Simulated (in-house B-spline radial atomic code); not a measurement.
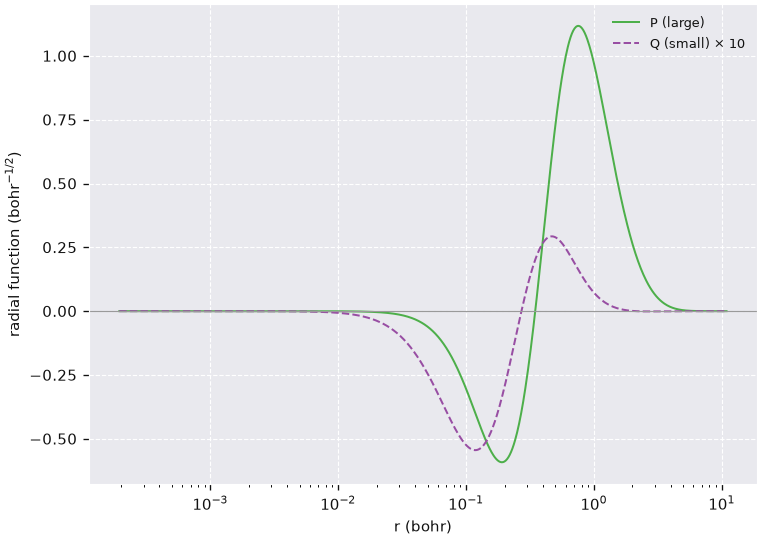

The Lr²⁺ ion in the configuration [Rn] 5f14 7s1. Level of theory: Dirac-Hartree-Fock, average of configuration, Fermi nucleus, basis-set limit. Computed with an in-house B-spline radial code.

The plot shows the large and small radial components of one occupied spinor.

Question: Which spinor (n, l, j) is it?

Answer: It is 5f5/2. The spinor has κ = 3: the large component has l = 3 and 1 radial node (r = 0.348 bohr), the small one has l = 2. The small component carries 0.064 % of the norm; ⟨r⟩ = 0.957 bohr and the eigenvalue is −38.7 eV. The nodes of P give n − l − 1 and its extent picks the shell; Q has as many nodes as P for κ < 0 and one more for κ > 0.

A run of the calculation behind this took 1.8 s of wall time on one thread (processor not recorded).
